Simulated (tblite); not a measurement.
**Dissociation calculation of CH10BNSi3**

CH10BNSi3, computed with IPEA1-xTB, U-SCC, GBSA solvent toluene (tblite 0.8.0).

The geometry comes from this level: GFN2-xTB.

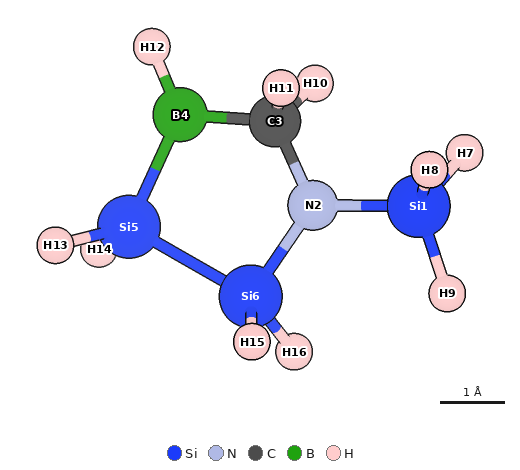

The structure as given in the input (ball-and-stick view, seen at a tilt; atoms are numbered from 1 in the order of the input).

Input file (script.py)
```python
import json
import numpy as np
from tblite.interface import Calculator

symbols = ["Si", "N", "C", "B", "Si", "Si", "H", "H", "H", "H", "H", "H", "H", "H", "H", "H"]
numbers = np.array([14, 7, 6, 5, 14, 14, 1, 1, 1, 1, 1, 1, 1, 1, 1, 1])
positions = np.array([
    [-0.088720, -0.627060, 2.304310],
    [-0.083900, -0.147720, 0.641980],
    [1.006000, -0.705920, -0.161000],
    [1.050690, -0.372110, -1.692310],
    [-0.386100, 0.860970, -2.199660],
    [-1.200770, 1.010820, -0.048340],
    [-0.061440, -2.095250, 2.355540],
    [1.115950, -0.113650, 2.973400],
    [-1.300130, -0.089770, 2.907010],
    [1.012080, -1.798100, -0.019130],
    [1.966670, -0.386560, 0.279390],
    [1.908760, -0.858410, -2.323470],
    [0.033640, 2.153120, -2.771900],
    [-1.369600, 0.360120, -3.176450],
    [-1.048210, 2.283010, 0.677850],
    [-2.554920, 0.526500, 0.252780],
]) / 0.5291772

def run(atoms, charge, uhf):
    calc = Calculator("IPEA1-xTB", numbers[atoms], positions[atoms], charge=charge, uhf=uhf)
    calc.set("verbosity", 0)
    calc.add("spin-polarization", 1.0)
    calc.add("gbsa-solvation", "toluene")
    return calc.singlepoint()

wfn = run(list(range(len(numbers))), 0, 0)
a, b = [0, 1, 2, 3, 4, 5, 6, 7, 8, 9, 10, 11, 12, 14, 15], [13]  # atoms on either side of the bond
channels = [[0, 1, 0, 1], [1, 0, -1, 0]]  # charge and unpaired electrons of a, then of b
print(f"whole molecule: E = {wfn.get('energy'):.8f} Eh")
print("fragment a:", " ".join(symbols[i] for i in a), "  fragment b:", " ".join(symbols[i] for i in b))
de = []
for qa, na, qb, nb in channels:
    ea, eb = run(a, qa, na).get("energy"), run(b, qb, nb).get("energy")
    de.append(float(ea + eb - wfn.get("energy")))
    print(f"a({qa:+d}, {na}) + b({qb:+d}, {nb}): E(a) = {ea:.6f}, E(b) = {eb:.6f} Eh, snapping energy {de[-1] * 2625.4996:.3f} kJ/mol")
out = {k: np.asarray(wfn.get(k)).tolist() for k in ("energy", "gradient", "charges", "dipole", "orbital-energies", "orbital-occupations")}
out.update(symbols=symbols, positions=(positions * 0.529177210903).tolist(), snap=de)
json.dump(out, open("results.json", "w"))
```

Hardware: 1 thread of Intel Xeon @ 2.50GHz (Skylake/Cascade Lake), 189 GiB of memory available, shared host.

Launch command:
```bash
python script.py
```

The program's output
```
whole molecule: E = -19.20878728 Eh
fragment a: Si N C B Si Si H H H H H H H H H   fragment b: H
a(+0, 1) + b(+0, 1): E(a) = -18.588635, E(b) = -0.420323 Eh, snapping energy 524.651 kJ/mol
a(+1, 0) + b(-1, 0): E(a) = -18.211578, E(b) = -0.752255 Eh, snapping energy 643.127 kJ/mol
```

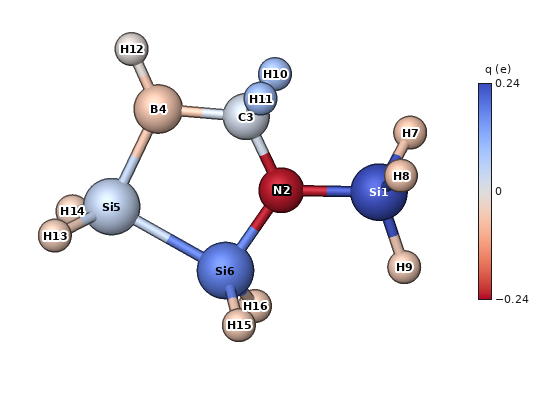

Mulliken charges, as the colour of each atom (ball-and-stick view, seen at a tilt; atoms are numbered from 1 in the order of the input). By element: Si +0.04 to +0.23, N −0.23, C +0.02, B −0.06 and H −0.06 to +0.09 e.

Summary

- outcome: converged
- total energy: −19.208787 hartree
- basis functions: 62
- largest force: 1.829 eV/Å
- HOMO: −11.26 eV
- LUMO: −9.32 eV
- dipole moment: 2.76 D
- wall time: 0.51 s
- peak memory: 0.068 GiB
